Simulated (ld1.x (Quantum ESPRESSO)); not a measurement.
**Pseudopotential generation, with input and output: Lu**

System: lutetium (Lu, Z = 71), core [Kr] 4d10, reference valence 4f14 5s2 5p6 5d1 6s1.5 6p0 (an ion of charge +0.5), valence charge 25.
Method: PAW potential, PBE, scalar-relativistic, made with ld1.x (Quantum ESPRESSO) 7.5.

**Results in brief**

- outcome: generated, but the overlap operator is not positive, so unusable
- configuration tests: test run stopped at test 1 of 7 (negative rho)
- lowest eigenvalue of the overlap operator S in a Bessel basis (separate test): -1.3 (p channel); it is negative, so in a basis up to 400 Ry S is not positive definite
- clearest signs, in the scattering phases, of states that the all-electron atom lacks: d near 3.6 Ry
- range over which the phases arctan(r u′/u) at the test radius agree within 0.05 rad (a looser test near the poles than one of phase shifts): s: over the whole range computed; p: up to about -0.0 Ry; d: up to about 0.6 Ry; f: over the whole range computed
- hardware: 1 CPU thread, shared host
- wall time: 3.4 s

**Notes**

The Bessel test looks below the valence levels only. The scattering phases show a d state near 3.6 Ry, 4.0 Ry above the channel's reference energy, that the all-electron atom lacks; it spoils states at that energy. The s and p channels couldn't be tested for ghost states or cutoffs, since the overlap operator isn't positive definite there.

**Input file**
```
 &input
   title='Lu', zed=71., rel=1, dft='PBE', iswitch=3,
   config='[Xe] 4f14 5d1 6s1.5 6p0',
   nld=4, rlderiv=3.60, eminld=-7.0, emaxld=5.0, deld=0.02
 /
 &inputp
   pseudotype=3, lpaw=.true., tm=.true., lloc=-1, rcloc=0.85,
   nlcc=.true., new_core_ps=.true., rcore=0.95,
   which_augfun='GAUSS', rmatch_augfun=0.70,
   file_pseudopw='Lu.UPF', file_wfcaegen='ae.wfc', file_wfcncgen='nc.wfc', file_beta='beta', file_chi='chi', file_wfcusgen='us.wfc'
 /
8
5S  1  0   2.00   0.00  1.50  1.65  0.0
6S  2  0   1.50   0.00  1.50  1.65  0.0
5P  2  1   6.00   0.00  1.90  2.60  0.0
6P  3  1   0.00   0.00  1.90  2.60  0.0
5D  3  2   1.00   0.00  2.45  3.30  0.0
5D  3  2   0.00   4.00  2.45  3.30  0.0
4F  4  3  14.00   0.00  0.75  1.00  0.0
4F  4  3   0.00   2.30  0.75  1.00  0.0
 &test
   configts(1)='4f14 5s2 5p6 5d1 6s1.5 6p0'
 /
```

**Input of the test run**
```
 &input
   title='Lu', zed=71., rel=1, dft='PBE', iswitch=2,
   config='[Xe] 4f14 5d1 6s1.5 6p0'
 /
 &test
   file_pseudo='Lu.UPF', nconf=8,
   configts(1)='4f14 5s2 5p6 5d1 6s1.5 6p0',
   configts(2)='4f14 5s2 5p6 5d1 6s2 6p0',
   configts(3)='4f14 5s2 5p6 5d1 6s1 6p0',
   configts(4)='4f14 5s2 5p6 5d1 6s0 6p0',
   configts(5)='4f14 5s2 5p6 5d1 6s0 6p1',
   configts(6)='4f14 5s2 5p6 5d0 6s0 6p0',
   configts(7)='4f14 5s2 5p6 5d2 6s1 6p0',
   configts(8)='4f14 5s2 5p6 5d1 6s0 6p2'
 /
```

Launched with:
```bash
ld1.x < Lu.in > Lu.out
```

**The program's output**
```
     Program LD1 v.7.5
     --------------------------- All-electron run ----------------------------

     Lu
     scalar relativistic calculation

     atomic number is 71.00
     dft =PBE   lsd =0 sic =0 latt =0  beta=0.20 tr2=1.0E-14
     Exchange-correlation= PBE
                           (   1   4   3   4   0   0   0)
     mesh =1271 r(mesh) = 100.71756 a.u. xmin = -7.00 dx = 0.01250
     1 Ry =  13.60569312 eV, c = 137.03599908

     n l     nl                  e(Ry)          e(Ha)          e(eV)
     1 0     1S 1( 2.00)     -4648.7703     -2324.3852    -63249.7425
     2 0     2S 1( 2.00)      -791.5175      -395.7588    -10769.1447
     2 1     2P 1( 6.00)      -696.2879      -348.1440     -9473.4797
     3 0     3S 1( 2.00)      -179.5564       -89.7782     -2442.9895
     3 1     3P 1( 6.00)      -150.9844       -75.4922     -2054.2475
     4 0     4S 1( 2.00)       -35.9317       -17.9658      -488.8755
     4 1     4P 1( 6.00)       -26.5585       -13.2793      -361.3469
     3 2     3D 1(10.00)      -116.7084       -58.3542     -1587.8991
     5 0     5S 1( 2.00)        -4.7207        -2.3603       -64.2280
     5 1     5P 1( 6.00)        -2.5604        -1.2802       -34.8357
     4 2     4D 1(10.00)       -14.3383        -7.1692      -195.0831
     4 3     4F 1(14.00)        -0.9401        -0.4701       -12.7910
     5 2     5D 1( 1.00)        -0.3421        -0.1710        -4.6541
     6 0     6S 1( 1.50)        -0.5391        -0.2696        -7.3349
     6 1     6P 1( 0.00)        -0.2627        -0.1313        -3.5741

     final scf error:  2.2E-15 reached in  33 iterations

     Etot =  -29126.478068 Ry,  -14563.239034 Ha, -396285.922346 eV

     Ekin =   31830.750064 Ry,   15915.375032 Ha,  433079.417252 eV
     Encl =  -71764.322859 Ry,  -35882.161429 Ha, -976403.353996 eV
     Eh   =   11407.237848 Ry,    5703.618924 Ha,  155203.377545 eV
     Exc  =    -600.143122 Ry,    -300.071561 Ha,   -8165.363147 eV

     normalization and overlap integrals

     s(1S/1S) =  1.000000  <r> =   0.0193  <r2> =    0.0005  r(max) =   0.0121
     s(2S/2S) =  1.000000  <r> =   0.0818  <r2> =    0.0079  r(max) =   0.0689
     s(2P/2P) =  1.000000  <r> =   0.0729  <r2> =    0.0065  r(max) =   0.0564
     s(3S/3S) =  1.000000  <r> =   0.2126  <r2> =    0.0517  r(max) =   0.1969
     s(3P/3P) =  1.000000  <r> =   0.2123  <r2> =    0.0523  r(max) =   0.1920
     s(4S/4S) =  1.000000  <r> =   0.4779  <r2> =    0.2579  r(max) =   0.4437
     s(4P/4P) =  1.000000  <r> =   0.5078  <r2> =    0.2935  r(max) =   0.4664
     s(3D/3D) =  1.000000  <r> =   0.1925  <r2> =    0.0434  r(max) =   0.1572
     s(5S/5S) =  1.000000  <r> =   1.1713  <r2> =    1.5456  r(max) =   1.0380
     s(5P/5P) =  1.000000  <r> =   1.3942  <r2> =    2.2159  r(max) =   1.1910
     s(4D/4D) =  1.000000  <r> =   0.5475  <r2> =    0.3481  r(max) =   0.4782
     s(4F/4F) =  1.000000  <r> =   0.7243  <r2> =    0.6998  r(max) =   0.4664
     s(5D/5D) =  1.000000  <r> =   2.6729  <r2> =    8.8669  r(max) =   1.8218
     s(6S/6S) =  1.000000  <r> =   3.4916  <r2> =   13.8177  r(max) =   3.0036
     s(6P/6P) =  1.000000  <r> =   4.7846  <r2> =   26.1046  r(max) =   4.0041

     ------------------------ End of All-electron run ------------------------

     --------------------- Generating PAW atomic setup --------------------

      Generating local potential from pseudized AE potential:
      Matching radius rcloc =   0.8500

      Local pseudo, rcloc= 0.850 Estimated cut-off energy=    34.29 Ry

      Computing core charge for nlcc:

       r > 0.95 : true rho core
      Core charge pseudized with two Bessel functions
      Integrated core pseudo-charge :  14.24
      Wfc-us  5S rcutus= 1.669  Estimated cut-off energy=    19.12 Ry
      Wfc-us  6S rcutus= 1.669  Estimated cut-off energy=    36.74 Ry
      Wfc-us  5P rcutus= 2.618  Estimated cut-off energy=    12.79 Ry
      Wfc-us  6P rcutus= 2.618  Estimated cut-off energy=    24.08 Ry
      Wfc-us  5D rcutus= 3.278  Estimated cut-off energy=    10.75 Ry
      Wfc-us  5D rcutus= 3.278  Estimated cut-off energy=    15.70 Ry
      Wfc-us  4F rcutus= 1.012  Estimated cut-off energy=   154.52 Ry
      Wfc-us  4F rcutus= 1.012  Estimated cut-off energy=   232.38 Ry

     Required augmentation: GAUSS   radius:    0.700000
     Message from routine us2paw:
     GAUSS augmentation functions are ususally harder than BESSEL; use BESSEL instead unless you have discontinuity in local potential

     Estimated PAW energy =-1079.616629 Ryd

     The PAW screened D coefficients
    30.37488    10.97227     0.00000     0.00000     0.00000     0.00000
     0.00000     0.00000
    10.97227     3.99798     0.00000     0.00000     0.00000     0.00000
     0.00000     0.00000
     0.00000     0.00000    -0.18599     2.45697     0.00000     0.00000
     0.00000     0.00000
     0.00000     0.00000     2.45697     3.13992     0.00000     0.00000
     0.00000     0.00000
     0.00000     0.00000     0.00000     0.00000    -0.11936     0.05506
     0.00000     0.00000
     0.00000     0.00000     0.00000     0.00000     0.05506     0.59687
     0.00000     0.00000
     0.00000     0.00000     0.00000     0.00000     0.00000     0.00000
    -3.32642    -1.76201
     0.00000     0.00000     0.00000     0.00000     0.00000     0.00000
    -1.76201    -1.36152

     The PAW descreened D coefficients (US)
   -29.88161    -9.96195     0.00000     0.00000     0.00000     0.00000
     0.00000     0.00000
    -9.96195    -3.46199     0.00000     0.00000     0.00000     0.00000
     0.00000     0.00000
     0.00000     0.00000    43.35742   -18.02776     0.00000     0.00000
     0.00000     0.00000
     0.00000     0.00000   -18.02776   -27.69753     0.00000     0.00000
     0.00000     0.00000
     0.00000     0.00000     0.00000     0.00000    25.82974    19.76437
     0.00000     0.00000
     0.00000     0.00000     0.00000     0.00000    19.76437     4.25543
     0.00000     0.00000
     0.00000     0.00000     0.00000     0.00000     0.00000     0.00000
    35.38464    20.15458
     0.00000     0.00000     0.00000     0.00000     0.00000     0.00000
    20.15458    11.31972

     ------------------- End of pseudopotential generation -------------------

     --------------------------- All-electron run ----------------------------

     Lu
     scalar relativistic calculation

     atomic number is 71.00
     dft = SLA  PW   PBX  PBC   lsd =0 sic =0 latt =0  beta=0.20 tr2=1.0E-14
     Exchange-correlation=  SLA  PW   PBX  PBC
                           (   1   4   3   4   0   0   0)
     mesh =1271 r(mesh) = 100.71756 a.u. xmin = -7.00 dx = 0.01250
     1 Ry =  13.60569312 eV, c = 137.03599908

     n l     nl                  e(Ry)          e(Ha)          e(eV)
     1 0     1S 1( 2.00)     -4648.7703     -2324.3852    -63249.7425
     2 0     2S 1( 2.00)      -791.5175      -395.7588    -10769.1447
     2 1     2P 1( 6.00)      -696.2879      -348.1440     -9473.4797
     3 0     3S 1( 2.00)      -179.5564       -89.7782     -2442.9895
     3 1     3P 1( 6.00)      -150.9844       -75.4922     -2054.2475
     4 0     4S 1( 2.00)       -35.9317       -17.9658      -488.8755
     4 1     4P 1( 6.00)       -26.5585       -13.2793      -361.3469
     3 2     3D 1(10.00)      -116.7084       -58.3542     -1587.8991
     5 0     5S 1( 2.00)        -4.7207        -2.3603       -64.2280
     5 1     5P 1( 6.00)        -2.5604        -1.2802       -34.8357
     4 2     4D 1(10.00)       -14.3383        -7.1692      -195.0831
     4 3     4F 1(14.00)        -0.9401        -0.4701       -12.7910
     5 2     5D 1( 1.00)        -0.3421        -0.1710        -4.6541
     6 0     6S 1( 1.50)        -0.5391        -0.2696        -7.3349
     6 1     6P 1( 0.00)        -0.2627        -0.1313        -3.5741

     final scf error:  2.2E-15 reached in  33 iterations

     Etot =  -29126.478068 Ry,  -14563.239034 Ha, -396285.922346 eV

     Ekin =   31830.750064 Ry,   15915.375032 Ha,  433079.417252 eV
     Encl =  -71764.322859 Ry,  -35882.161429 Ha, -976403.353996 eV
     Eh   =   11407.237848 Ry,    5703.618924 Ha,  155203.377545 eV
     Exc  =    -600.143122 Ry,    -300.071561 Ha,   -8165.363147 eV

     normalization and overlap integrals

     s(1S/1S) =  1.000000  <r> =   0.0193  <r2> =    0.0005  r(max) =   0.0121
     s(2S/2S) =  1.000000  <r> =   0.0818  <r2> =    0.0079  r(max) =   0.0689
     s(2P/2P) =  1.000000  <r> =   0.0729  <r2> =    0.0065  r(max) =   0.0564
     s(3S/3S) =  1.000000  <r> =   0.2126  <r2> =    0.0517  r(max) =   0.1969
     s(3P/3P) =  1.000000  <r> =   0.2123  <r2> =    0.0523  r(max) =   0.1920
     s(4S/4S) =  1.000000  <r> =   0.4779  <r2> =    0.2579  r(max) =   0.4437
     s(4P/4P) =  1.000000  <r> =   0.5078  <r2> =    0.2935  r(max) =   0.4664
     s(3D/3D) =  1.000000  <r> =   0.1925  <r2> =    0.0434  r(max) =   0.1572
     s(5S/5S) =  1.000000  <r> =   1.1713  <r2> =    1.5456  r(max) =   1.0380
     s(5P/5P) =  1.000000  <r> =   1.3942  <r2> =    2.2159  r(max) =   1.1910
     s(4D/4D) =  1.000000  <r> =   0.5475  <r2> =    0.3481  r(max) =   0.4782
     s(4F/4F) =  1.000000  <r> =   0.7243  <r2> =    0.6998  r(max) =   0.4664
     s(5D/5D) =  1.000000  <r> =   2.6729  <r2> =    8.8669  r(max) =   1.8218
     s(6S/6S) =  1.000000  <r> =   3.4916  <r2> =   13.8177  r(max) =   3.0036
     s(6P/6P) =  1.000000  <r> =   4.7846  <r2> =   26.1046  r(max) =   4.0041

     ------------------------ End of All-electron run ------------------------

     Computing logarithmic derivative in   3.60056
     Computing logarithmic derivative in   3.60056
     Computing the partial wave expansion
     R is outside the sphere for l=    0 j= 0.00
     R is outside the sphere for l=    0 j= 0.00
     R is outside the sphere for l=    1 j= 0.00
     R is outside the sphere for l=    1 j= 0.00
     R is outside the sphere for l=    2 j= 0.00
     R is outside the sphere for l=    2 j= 0.00
     R is outside the sphere for l=    3 j= 0.00
     R is outside the sphere for l=    3 j= 0.00

     ---------------------- Testing the pseudopotential ----------------------

     Lu
     scalar relativistic calculation

     atomic number is 71.00   valence charge is 25.00
     dft = SLA  PW   PBX  PBC   lsd =0 sic =0 latt =0  beta=0.20 tr2=1.0E-14
     mesh =1271 r(mesh) = 100.71756 xmin = -7.00 dx = 0.01250

     n l     nl             e AE (Ry)        e PS (Ry)    De AE-PS (Ry)
     4 3     4F   1(14.00)       -0.94012       -0.94010       -0.00003
     1 0     5S   1( 2.00)       -4.72067       -4.72057       -0.00010
     2 1     5P   1( 6.00)       -2.56037       -2.56041        0.00003
     3 2     5D   1( 1.00)       -0.34207       -0.34212        0.00005
     2 0     6S   1( 1.50)       -0.53911       -0.53908       -0.00002
     3 1     6P   1( 0.00)       -0.26269       -0.26263       -0.00006

     eps = 6.6E-15  iter = 27

     Etot =  -29126.478068 Ry,  -14563.239034 Ha, -396285.922346 eV
     Etotps = -1079.616567 Ry,    -539.808284 Ha,  -14688.931702 eV

     Ekin =     983.856593 Ry,     491.928297 Ha,   13386.050888 eV
     Encl =   -1986.668144 Ry,    -993.334072 Ha,  -27029.997108 eV
     Ehrt =     523.338112 Ry,     261.669056 Ha,    7120.377757 eV
     Ecxc =    -600.143129 Ry,    -300.071564 Ha,   -8165.363239 eV
     (Ecc =     -43.393429 Ry,     -21.696715 Ha,    -590.397682 eV)

     ---------------------- End of pseudopotential test ----------------------
```

**Output of the test run (extracts)**
```
     ---------------------- Testing the pseudopotential ----------------------

     Lu
     scalar relativistic calculation

     atomic number is 71.00   valence charge is 25.00
     dft =SLA  PW   PBX  PBC   lsd =0 sic =0 latt =0  beta=0.20 tr2=1.0E-14
     mesh =1271 r(mesh) = 100.71756 xmin = -7.00 dx = 0.01250

     n l     nl             e AE (Ry)        e PS (Ry)    De AE-PS (Ry)
     4 3     4F   1(14.00)       -0.94012       -0.94010       -0.00003
     1 0     5S   1( 2.00)       -4.72067       -4.72057       -0.00010
     2 1     5P   1( 6.00)       -2.56037       -2.56040        0.00003
     3 2     5D   1( 1.00)       -0.34207       -0.34212        0.00005
     2 0     6S   1( 1.50)       -0.53911       -0.53908       -0.00002
     3 1     6P   1( 0.00)       -0.26269       -0.26263       -0.00006

     eps = 1.3E-16  iter = 27

     Etot =  -29126.478068 Ry,  -14563.239034 Ha, -396285.922346 eV
     Etotps = -1079.616566 Ry,    -539.808283 Ha,  -14688.931684 eV

     Ekin =     983.856702 Ry,     491.928351 Ha,   13386.052361 eV
     Encl =   -1986.668254 Ry,    -993.334127 Ha,  -27029.998594 eV
     Ehrt =     523.338113 Ry,     261.669057 Ha,    7120.377770 eV
     Ecxc =    -600.143127 Ry,    -300.071564 Ha,   -8165.363220 eV
     (Ecc =     -43.393429 Ry,     -21.696715 Ha,    -590.397682 eV)

     ---------------------- End of pseudopotential test ----------------------
```

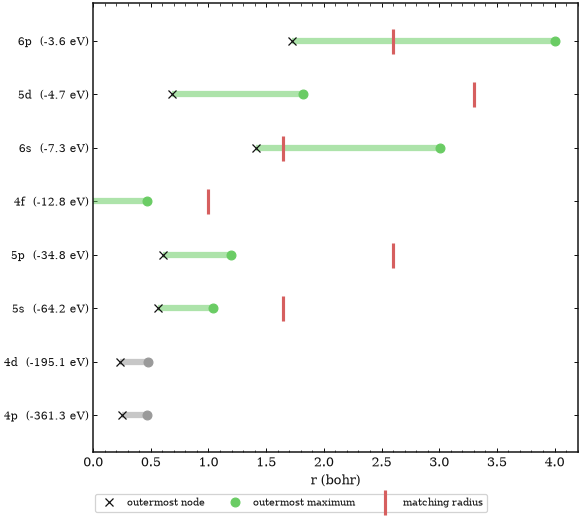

Outer shells of the all-electron reference atom: each bar runs from the outermost node (or the nucleus) to the outermost maximum of u(r); the tick is the radius chosen for the pseudo-wave. Shells without a tick have no pseudo-wave of their own. Levels, nodes and maxima are from ld1.x, scalar-relativistic.

- Radii against the shells: 5s: 1.65 bohr, outside the maximum; 5p: 2.60 bohr, outside the maximum; 4f: 1.00 bohr, outside the maximum; 6s: 1.65 bohr, between node and maximum; 5d: 3.30 bohr, outside the maximum; 6p: 2.60 bohr, between node and maximum. The s and p channels couldn't be tested for ghost states or cutoffs, since the overlap operator isn't positive definite there.

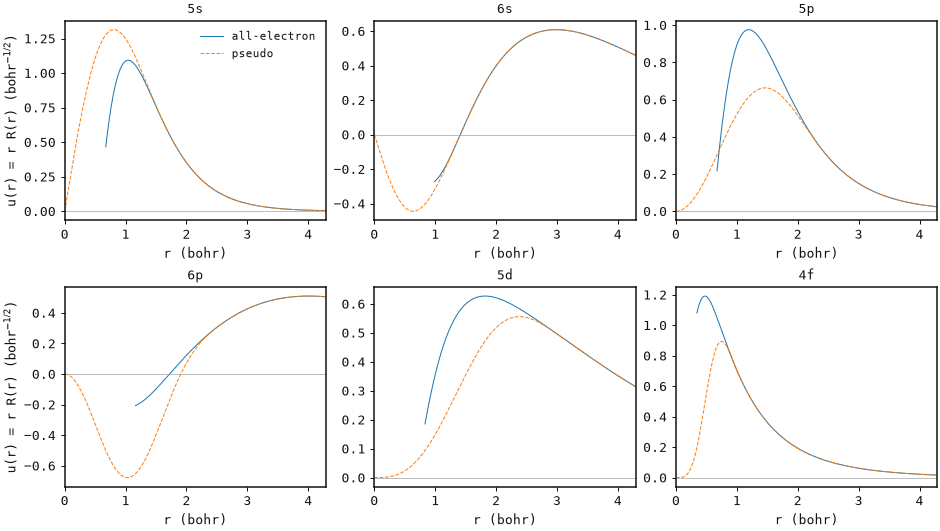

All-electron valence functions (solid) with their pseudo partners (dashed). The innermost oscillations of some all-electron curves aren't drawn. Reference configuration 4f14 5s2 5p6 5d1 6s1.5 6p0.

- Matching radii: 5s at 1.65 bohr; 6s at 1.65 bohr; 5p at 2.60 bohr; 6p at 2.60 bohr; 5d at 3.30 bohr; 4f at 1.00 bohr. The curves merge smoothly, so the plot gives these only roughly.
- Nodes of the pseudo-waves: 5s has no node; 6s has a node at about 1.4 bohr; 5p has no node; 6p has a node at about 1.9 bohr; 5d has no node; 4f has no node. A node in 6s and 6p is allowed, since a lower shell of the same l is also in the valence. The potential isn't sound: its overlap operator has a negative eigenvalue, -1.3.

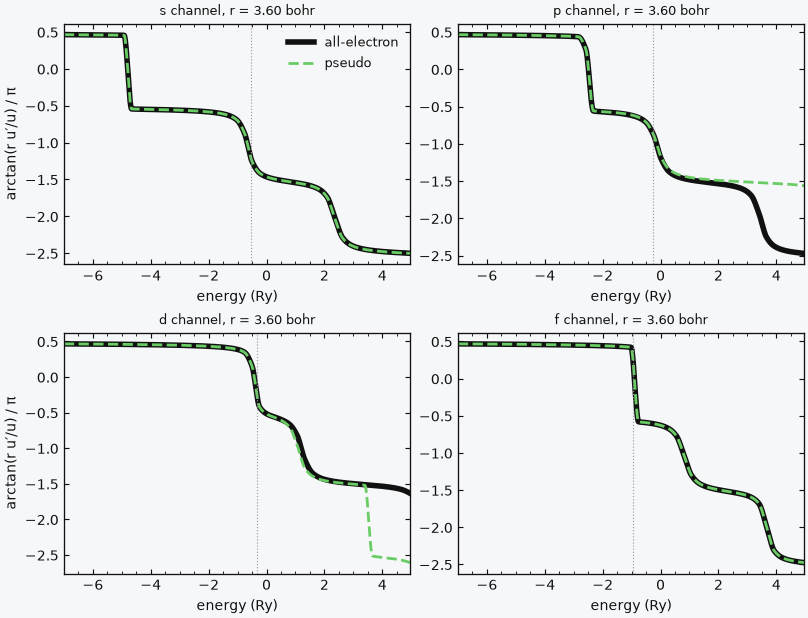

Unwrapped phase arctan(r u′/u) in units of π against energy, all-electron (solid) and pseudo (dashed); the pseudo phase is matched to the all-electron one at the reference energy. Here u = r R(r). A near-vertical step is a level narrower than the spacing of the points behind the curves. The dotted line marks the reference energy of the channel.

- First channel to depart above its reference energy: the p channel: its phase error passes 0.05 rad 0.2 Ry above its reference energy, against 0.9 Ry for d.
- Range over which the phases agree within 0.05 rad: s: over the whole range drawn; p: up to about -0.0 Ry; d: up to about 0.6 Ry; f: over the whole range drawn.
